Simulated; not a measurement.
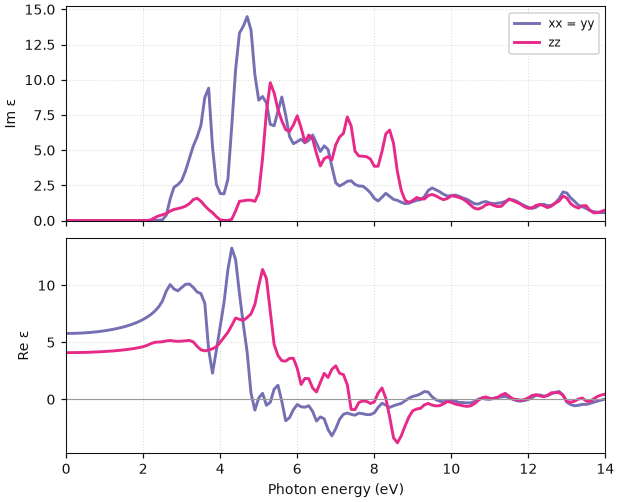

(Drawn from a calculation with the program.)

Imaginary and real parts of the dielectric function from interband transitions, 15×15×15 mesh, 0.1 eV broadening.

Input of the run:

```
crystal:
  lattice:
    - [1.6604521261, 0.958662482, 7.6619004904]
    - [-1.6604521261, 0.958662482, 7.6619004904]
    - [0.0, -1.9173249639, 7.6619004904]
  atoms:
    - { symbol: Ca, position: [0.2578408749, 0.2578408749, 0.2578408749] }
    - { symbol: Ge, position: [0.7066128738, 0.7066128738, 0.7066128738] }
    - { symbol: "N", position: [-0.0076811108, -0.0076811108, -0.0076811108] }
    - { symbol: F, position: [0.5432273622, 0.5432273622, 0.5432273622] }
basis:
  ecutwfc: 420
kpoints:
  mp_grid: { grid: [9, 9, 9] }
hamiltonian:
  xc: pbe
scf:
  occupations: { method: gaussian, width: 0.01 }
  n_extra_bands: 16
output:
  eigenvalues: true
  optics: { e_range: [0, 14], sigma: 0.1, nscf_kmesh: { grid: [15, 15, 15] } }
checkpoint:
  read: start.run
  write: ck
  compress: false
  write_wavefunctions: false
  write_every: 100000
```

### Where does absorption set in?

The smallest direct gap is 2.24 eV; Im ε reaches a twentieth of its peak at about 2.7 eV.

### What does the number of distinct curves say about the crystal?

Two diagonal components agree and the third differs: the response is uniaxial.

### Where are the main peaks of Im ε?

The most prominent peaks of Im ε (xx = yy) lie at 3.7 eV (9.4), 4.7 eV (14) and 5.6 eV (8.8). For zz they lie at 3.4 eV (1.6), 5.3 eV (9.8), 7.3 eV (7.4) and 8.4 eV (6.4).

Independent particles: no excitons or local fields. Re ε holds only the bands summed; completed, the static electronic values are 5.91 and 4.24. The structure was built from a prototype or by substitution, so it need not be a known phase.

The PBE single point behind this (4 atoms in its input) took 5.6 min (wall time) on one thread (processor not recorded). The program was a development build.
